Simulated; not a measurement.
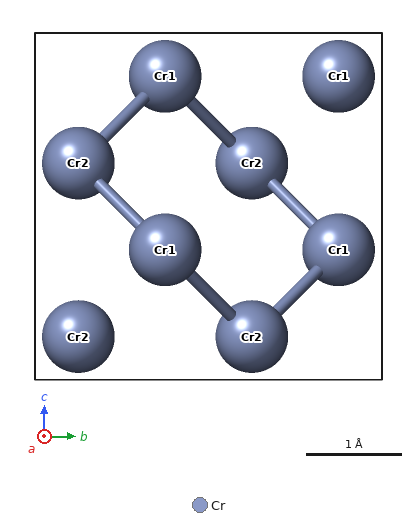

Figure 1. The structure as given in the input (ball-and-stick view of the cell 4 times as large as that of the calculation, set on its symmetry axes, along the a axis; atoms are numbered from 1 in the order of the input). An atom can appear more than once, as a periodic image.

Geometry relaxation, with input and output: Cr (part 1 of 2)

System: Cr (2 atoms in the cell).
Method: DFT, PBEsol, all-electron LAPW, scalar-relativistic, spin-polarised.

It belongs to a series of runs on one base structure; here: diamond relaxed under pressure, LAPW. Figures and captions count atoms from 1; the log counts them from 0 in places.

### What the program printed
```
The last accepted step is kept in [file] (removed where the run ends without a failure and the disk answers)
LAPW: plane waves up to 15.251 Å⁻¹, error target 5.0e-4 eV per atom; small_component_spin mean_spin; Cr in spheres of 0.767 Å, 22 of its electrons in bands, Dirac shells [] (how accurate: hamiltonian.pseudopotentials.lapw.basis_error, Limitations)
Engine: dft, aarch64-unknown-linux-gnu
Pseudopotentials: kind: all_electron
Pseudopotential: Cr, LAPW, valence charge 22, lapw/all_electron/scalar/gaussian/Cr, Koelling and Harmon's equation, gaussian nucleus
Functional definition: PBEsol
  exchange = pbesol_x
  correlation = pbesol_c
Crystal: 2 atoms, lattice volume = 12.180 Å³
Basis set: ecut = 886.1439081223771 eV, 725 PW (Γ), exchange–correlation at level 2
Bands: 29, of which v1, the nominal top of the filled ones, is band 22 counted from 1 (21 counted from 0)
Symmetry: 48 space group operations
Space group: Fd-3m (ITA 227), of the structure as read, at distance tolerance 2.3e-5 Å
Magnetic group: BNS 227.128 (UNI 1630), of the structure as read, at distance tolerance 2.3e-5 Å
k-points: 165 of 4913
Non-local potential: Cr, projectors of the file, none
Initial density: superposition of atomic densities (chi_scale 0.1, normalization cell)
Starting moments: Σ|m| = 4 μB on 2 of 2 sites
Initial wavefunctions: plane waves of lowest kinetic energy (no species holds an atomic orbital)
Functional: x = pbesol(κ = 0.804, μ = 0.12345679012345678), c = pbesol(β = 0.046)
iter 1 solved again at ethr=8.85e-4 eV; its pass at ethr=1.00e-1 eV (dr2=3.90e-1 eV) is discarded
SCF iter   1: F=—  HF=-57107.743919 eV  |F-HF|=—  |Δ(HF+E_count)|=         —  Δρ=1.58e-1 (↑1.26e-1 ↓1.58e-1)  dr2=3.91e-1  dr2_m=2.17e0  M=1.242 μB ∫|m|=1.242 μB  β_m=0.30  ethr=8.85e-4  ⟨swp⟩=2.0  Hψ=63706  notcnv=0
Mixer restart at iter 1: flushing history
preconditioner: auto → none  [metal: Δε(μ)=0.008 eV  Ē_g=25.446 eV  σ=0.080 eV  W_gap=0.02  n_scr=8 (ndim 8)  ℏωp=45.4 eV  f_vac=0.000  D(μ)=0.88/eV (n_scr^D=14)  sad-step TF]
SCF iter   2: F=—  HF=-57108.394122 eV  |F-HF|=—  |Δ(HF+E_count)|=   6.50e-1  Δρ=1.21e-1 (↑1.00e-1 ↓1.21e-1)  dr2=1.83e-1  dr2_m=1.32e0  M=1.035 μB ∫|m|=1.035 μB  β_m=0.63  ethr=8.85e-4  ⟨swp⟩=2.1  Hψ=29682  notcnv=0
SCF iter   3: F=—  HF=-57109.541905 eV  |F-HF|=—  |Δ(HF+E_count)|=         —  Δρ=3.45e-2 (↑1.71e-2 ↓3.45e-2)  dr2=7.45e-2  dr2_m=6.26e-2  M=0.084 μB ∫|m|=0.084 μB  β_m=0.65  ethr=4.17e-4  ⟨swp⟩=2.1  Hψ=29762  notcnv=0  defer=2
Mixer restart at iter 3: flushing history
SCF iter   4: F=—  HF=-57109.513792 eV  |F-HF|=—  |Δ(HF+E_count)|=         —  Δρ=1.51e-2 (↑1.51e-2 ↓8.04e-3)  dr2=9.78e-3  dr2_m=1.29e-2  M=0.041 μB ∫|m|=0.041 μB  β_m=0.71  ethr=1.69e-4  ⟨swp⟩=3.0  Hψ=30952  notcnv=0
the basis was enlarged: its passes take 527.0 KiB over the memory plan, 2 of 2 planned eigensolver slots
SCF iter   5: F=—  HF=-57109.509621 eV  |F-HF|=—  |Δ(HF+E_count)|=   4.17e-3  Δρ=7.45e-3 (↑3.28e-3 ↓7.45e-3)  dr2=4.56e-3  dr2_m=2.30e-3  M=0.018 μB ∫|m|=0.018 μB  β_m=0.72  ethr=2.22e-5  ⟨swp⟩=3.0  Hψ=31474  notcnv=0
iter 6 solved again at ethr=1.11e-9 eV; its pass at ethr=1.04e-5 eV (dr2=4.89e-7 eV) is discarded
SCF iter   6: F=—  HF=-57109.506712 eV  |F-HF|=—  |Δ(HF+E_count)|=   2.91e-3  Δρ=1.41e-4 (↑9.06e-5 ↓1.41e-4)  dr2=4.62e-7  dr2_m=8.31e-7  M=0.001 μB ∫|m|=0.001 μB  β_m=0.80  ethr=1.11e-9  ⟨swp⟩=3.6  Hψ=51852  notcnv=0
SCF iter   7: F=—  HF=-57109.506710 eV  |F-HF|=—  |Δ(HF+E_count)|=   1.77e-6  Δρ=1.99e-5 (↑1.68e-5 ↓1.99e-5)  dr2=8.67e-9  dr2_m=2.32e-8  M=0.000 μB ∫|m|=0.000 μB  β_m=0.84  ethr=1.05e-9  ⟨swp⟩=3.0  Hψ=29364  notcnv=0
SCF iter   8: F=—  HF=-57109.506710 eV  |F-HF|=—  |Δ(HF+E_count)|=   2.52e-8  Δρ=3.78e-6 (↑3.78e-6 ↓2.07e-6)  dr2=4.49e-10  dr2_m=9.33e-10  M=0.000 μB ∫|m|=0.000 μB  β_m=0.90  ethr=1.97e-11  ⟨swp⟩=3.0  Hψ=29867  notcnv=0
SCF iter   9: F=—  HF=-57109.506710 eV  |F-HF|=—  |Δ(HF+E_count)|=   1.99e-9  Δρ=7.17e-7 (↑6.11e-7 ↓7.17e-7)  dr2=3.96e-12  dr2_m=4.85e-11  M=0.000 μB ∫|m|=0.000 μB  β_m=0.95  ethr=1.17e-11 (applied; sched 1.02e-12)  ⟨swp⟩=2.1  Hψ=27273  notcnv=0
SCF iter  10: F=-57109.506710 eV  HF=-57109.506710 eV  |F-HF|=5.09e-11  |Δ(HF+E_count)|=  1.82e-10  Δρ=7.56e-8 (↑5.79e-8 ↓7.56e-8)  dr2=7.47e-13  dr2_m=2.80e-13  M=0.000 μB ∫|m|=0.000 μB  ethr=1.17e-11 (applied; sched 1.00e-12)  ⟨swp⟩=2.0  Hψ=27252  notcnv=0
WARN: the starting moments were not kept: the SCF closed with an absolute magnetisation of 4.2e-7 μB, where they sum to 4 μB in size (2 sites). That is at most 0.1 of that sum. Measured as dr2_m measures the in/out step, that magnetisation stands 3.4e-14 eV from none, at or under the dr2_threshold of 1.0e-7 eV: it is no larger than a step whose dr2_m would equal this threshold. The system may hold no moment; this SCF shows only that its start led to no more than that. To try another start: raise the starting moments (crystal.atoms[].spin, magnetization.per_species, magnetization.initial_magnetization, or on a non-collinear deck that types none of these the spinor_matrix: blocks that start its atoms; where the total moment is fixed, keep their sum and leave initial_magnetization as it is; typed ones take the place of any that the run laid by itself, positive ones on a crystal's lanthanoids without a Hubbard term where scf.initial_density.shell_occupations: [] is typed) or, if the notice of its spin-set hold's release reads "site moments contracting" or "site moments show no strong build", lengthen the hold (scf.mixing.spin_hold: { on: { confirm: 4 } }). Each may lead to a state that holds a moment. A second SCF, from the converged charge density, with the starting moments and any scf.initial_density.shell_occupations laid on it anew, would have followed, and was not run: the deck does not ask for one (magnetization.retry_lost_moments is false, the default). To let it run, set magnetization.retry_lost_moments: true and run the deck again, where that key's refused combinations let it; where memory then withholds it, that run's warning says so.
SCF 1 converged in 10 iterations: F = -57109.506710 eV  dr2 = 7.47e-13
relax step   1: F+E_penalty+E_count = -57109.50670995 eV  Δ(F+E_penalty+E_count) = +0.000e0 eV  max|allowed force component| = 1.850e-16 eV/Å  Δτ_max = 0.0000 Å  P = +814.710 GPa  Ω = 12.180 Å³  (10 SCF iters, accepted)
Crystal: 2 atoms, lattice volume = 12.407 Å³
Basis set: ecut = 875.3112060233491 eV, 725 PW (Γ), exchange–correlation at level 2
Initial density: handed on by an earlier stage of this run
Starting moments: Σ|m| = 4 μB on 2 of 2 sites; this step starts from the density that it was given
Initial wavefunctions: those handed on with the density
iter 1 solved again at ethr=6.81e-6 eV; its pass at ethr=1.00e-1 eV (dr2=3.00e-3 eV) is discarded
SCF iter   1: F=—  HF=-57110.625058 eV  |F-HF|=—  |Δ(HF+E_count)|=         —  Δρ=2.88e-3 (↑2.88e-3 ↓2.88e-3)  dr2=2.96e-3  dr2_m=3.39e-13  M=0.000 μB ∫|m|=0.000 μB  β_m=0.65  ethr=6.81e-6  ⟨swp⟩=3.0  Hψ=47516  notcnv=0
preconditioner: auto → none  [metal: Δε(μ)=0.016 eV  Ē_g=32.340 eV  σ=0.080 eV  W_gap=0.05  n_scr=0 (ndim 8)  ℏωp=51.6 eV  f_vac=0.000  D(μ)=1.42/eV (n_scr^D=14)]
iter 2 solved again at ethr=6.33e-7 eV; its pass at ethr=6.72e-6 eV (dr2=2.79e-4 eV) is discarded
SCF iter   2: F=—  HF=-57110.621761 eV  |F-HF|=—  |Δ(HF+E_count)|=   3.30e-3  Δρ=8.91e-4 (↑8.91e-4 ↓8.91e-4)  dr2=2.79e-4  dr2_m=8.36e-14  M=0.000 μB ∫|m|=0.000 μB  β_m=0.38  ethr=6.33e-7  ⟨swp⟩=2.0  Hψ=48398  notcnv=0
SCF iter   3: F=—  HF=-57110.623176 eV  |F-HF|=—  |Δ(HF+E_count)|=   1.42e-3  Δρ=2.05e-4 (↑2.05e-4 ↓2.05e-4)  dr2=8.97e-6  dr2_m=6.77e-14  M=0.000 μB ∫|m|=0.000 μB  β_m=0.51  ethr=6.33e-7  ⟨swp⟩=3.0  Hψ=29533  notcnv=0
SCF iter   4: F=—  HF=-57110.624294 eV  |F-HF|=—  |Δ(HF+E_count)|=   1.12e-3  Δρ=2.05e-4 (↑2.05e-4 ↓2.05e-4)  dr2=1.98e-5  dr2_m=1.81e-14  M=0.000 μB ∫|m|=0.000 μB  β_m=0.75  ethr=2.04e-8  ⟨swp⟩=3.1  Hψ=29688  notcnv=0
SCF iter   5: F=—  HF=-57110.624737 eV  |F-HF|=—  |Δ(HF+E_count)|=   4.43e-4  Δρ=3.12e-5 (↑3.12e-5 ↓3.12e-5)  dr2=4.49e-7  dr2_m=1.61e-14  M=0.000 μB ∫|m|=0.000 μB  β_m=0.88  ethr=2.04e-8  ⟨swp⟩=3.1  Hψ=30236  notcnv=0
SCF iter   6: F=—  HF=-57110.624740 eV  |F-HF|=—  |Δ(HF+E_count)|=   2.40e-6  Δρ=5.90e-6 (↑5.90e-6 ↓5.89e-6)  dr2=1.62e-8  dr2_m=7.28e-16  M=0.000 μB ∫|m|=0.000 μB  β_m=0.90  ethr=1.02e-9  ⟨swp⟩=3.0  Hψ=29393  notcnv=0
SCF iter   7: F=-57110.624740 eV  HF=-57110.624740 eV  |F-HF|=7.79e-10  |Δ(HF+E_count)|=   5.52e-8  Δρ=1.30e-6 (↑1.30e-6 ↓1.30e-6)  dr2=7.85e-10  dr2_m=2.29e-17  M=0.000 μB ∫|m|=0.000 μB  ethr=3.68e-11  ⟨swp⟩=3.0  Hψ=28999  notcnv=0
the starting moments were not kept: the SCF closed with an absolute magnetisation of 2.2e-9 μB, where they sum to 4 μB in size (2 sites). That is at most 0.1 of that sum. Measured as dr2_m measures the in/out step, that magnetisation stands 8.7e-19 eV from none, at or under the dr2_threshold of 1.0e-7 eV: it is no larger than a step whose dr2_m would equal this threshold.
SCF 2 converged in 7 iterations: F = -57110.624740 eV  dr2 = 7.85e-10
relax step   2: F+E_penalty+E_count = -57110.62473963 eV  Δ(F+E_penalty+E_count) = -1.118e0 eV  max|allowed force component| = 2.294e-15 eV/Å  Δτ_max = 0.0000 Å  P = +765.433 GPa  Ω = 12.407 Å³  (7 SCF iters, accepted)
Crystal: 2 atoms, lattice volume = 12.339 Å³
Basis set: ecut = 878.5205346116668 eV, 725 PW (Γ), exchange–correlation at level 2
iter 1 solved again at ethr=5.95e-7 eV; its pass at ethr=1.00e-1 eV (dr2=2.62e-4 eV) is discarded
SCF iter   1: F=—  HF=-57110.297227 eV  |F-HF|=—  |Δ(HF+E_count)|=         —  Δρ=8.54e-4 (↑8.54e-4 ↓8.54e-4)  dr2=2.57e-4  dr2_m=1.15e-15  M=0.000 μB ∫|m|=0.000 μB  β_m=0.65  ethr=5.95e-7  ⟨swp⟩=3.1  Hψ=48217  notcnv=0
preconditioner: auto → none  [metal: Δε(μ)=0.016 eV  Ē_g=32.402 eV  σ=0.080 eV  W_gap=0.05  n_scr=0 (ndim 8)  ℏωp=51.8 eV  f_vac=0.000  D(μ)=1.40/eV (n_scr^D=14)]
iter 2 solved again at ethr=5.46e-8 eV; its pass at ethr=5.84e-7 eV (dr2=2.40e-5 eV) is discarded
SCF iter   2: F=—  HF=-57110.296938 eV  |F-HF|=—  |Δ(HF+E_count)|=   2.89e-4  Δρ=2.63e-4 (↑2.63e-4 ↓2.63e-4)  dr2=2.40e-5  dr2_m=4.30e-16  M=0.000 μB ∫|m|=0.000 μB  β_m=0.38  ethr=5.46e-8  ⟨swp⟩=2.0  Hψ=48225  notcnv=0
SCF iter   3: F=—  HF=-57110.297060 eV  |F-HF|=—  |Δ(HF+E_count)|=   1.22e-4  Δρ=6.08e-5 (↑6.08e-5 ↓6.08e-5)  dr2=7.66e-7  dr2_m=1.63e-16  M=-0.000 μB ∫|m|=0.000 μB  β_m=0.51  ethr=5.46e-8  ⟨swp⟩=3.0  Hψ=29356  notcnv=0
SCF iter   4: F=—  HF=-57110.297157 eV  |F-HF|=—  |Δ(HF+E_count)|=   9.62e-5  Δρ=6.07e-5 (↑6.07e-5 ↓6.07e-5)  dr2=1.71e-6  dr2_m=3.13e-17  M=0.000 μB ∫|m|=0.000 μB  β_m=0.75  ethr=1.74e-9  ⟨swp⟩=3.1  Hψ=29560  notcnv=0
SCF iter   5: F=—  HF=-57110.297194 eV  |F-HF|=—  |Δ(HF+E_count)|=   3.73e-5  Δρ=7.53e-6 (↑7.53e-6 ↓7.53e-6)  dr2=2.52e-8  dr2_m=1.67e-16  M=-0.000 μB ∫|m|=0.000 μB  β_m=0.86  ethr=1.74e-9  ⟨swp⟩=3.1  Hψ=30260  notcnv=0
SCF iter   6: F=-57110.297194 eV  HF=-57110.297194 eV  |F-HF|=6.55e-9  |Δ(HF+E_count)|=   1.64e-7  Δρ=3.90e-6 (↑3.90e-6 ↓3.90e-6)  dr2=7.01e-9  dr2_m=8.24e-18  M=0.000 μB ∫|m|=0.000 μB  ethr=5.73e-11  ⟨swp⟩=3.0  Hψ=29381  notcnv=0
the starting moments were not kept: the SCF closed with an absolute magnetisation of 1.0e-9 μB, where they sum to 4 μB in size (2 sites). That is at most 0.1 of that sum. Measured as dr2_m measures the in/out step, that magnetisation stands 2.1e-19 eV from none, at or under the dr2_threshold of 1.0e-7 eV: it is no larger than a step whose dr2_m would equal this threshold.
SCF 3 converged in 6 iterations: F = -57110.297194 eV  dr2 = 7.01e-9
relax step   3: F+E_penalty+E_count = -57110.29719411 eV  Δ(F+E_penalty+E_count) = +3.275e-1 eV  max|allowed force component| = 2.628e-15 eV/Å  Δτ_max = 0.0000 Å  P = +779.807 GPa  Ω = 12.339 Å³  (6 SCF iters, accepted)
iter 1 solved again at ethr=4.58e-12 eV; its pass at ethr=1.00e-1 eV (dr2=2.01e-9 eV) is discarded
```

The run behind this (2 atoms in its input) took 7.2 min (wall time) on 2 threads of Arm Neoverse N1, with a peak memory of 1.2 GiB. Launch command: `dft run input.yaml --threads 2 --pin off --max-ram 7168MiB --backend cpu --events-out ev --progress --plain --runs-dir out`. The host was shared, and the program was a development build.
